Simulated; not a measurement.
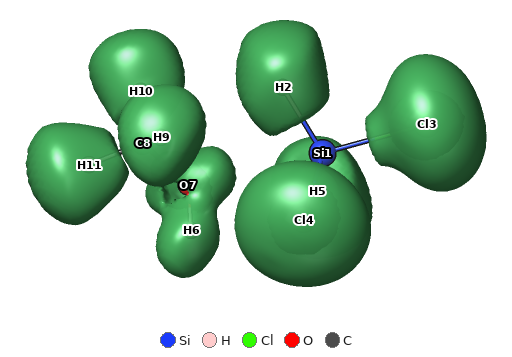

Figure 1: Cl₂H₂Si···CH₄O. Isosurface of the electron localisation function at 0.75 (green), seen across its widest extent. Only the valence region is drawn (cores and ρ < 0.01 e/Å³ removed).

Theory: RKS PBE0-D4/def2-SVP.

```xyz
11

Si   -0.0603   -1.3369   -1.0927
H     0.3895   -0.0190   -1.5901
Cl    0.4214   -2.6829   -2.5961
Cl    1.0704   -1.9220    0.5545
H    -1.5009   -1.5274   -0.8268
H    -0.6518   -0.1073    1.4895
O    -0.7866    0.4659    0.7252
C     0.1021    1.5516    0.8265
H     1.1579    1.2245    0.8407
H    -0.0491    2.1899   -0.0552
H    -0.0926    2.1637    1.7245
```

What do the ELF domains correspond to?

Answer. At this value the surface marks out five regions around hydrogen nuclei, two regions on Cl in which the atom's valence shell and bonds are merged and one joined region spread over several atoms (H, O), in which their bonds and any lone pairs are merged.

Values along some short contacts:
Si1···O7 (2.66 Å): the ELF is about 0.10 at the midpoint. C–O (1.41 Å): the ELF peaks at about 0.90 between the atoms, as expected for a shared but strongly polarised pair.

Timing: the PBE0-D4/def2-SVP relaxation behind this (11 atoms in its input) needed 79 s of wall time on 2 threads of Intel Xeon Platinum 8488C (Sapphire Rapids), with a peak memory of 0.28 GiB. The host was shared, so the time is rough. The program was a development build.
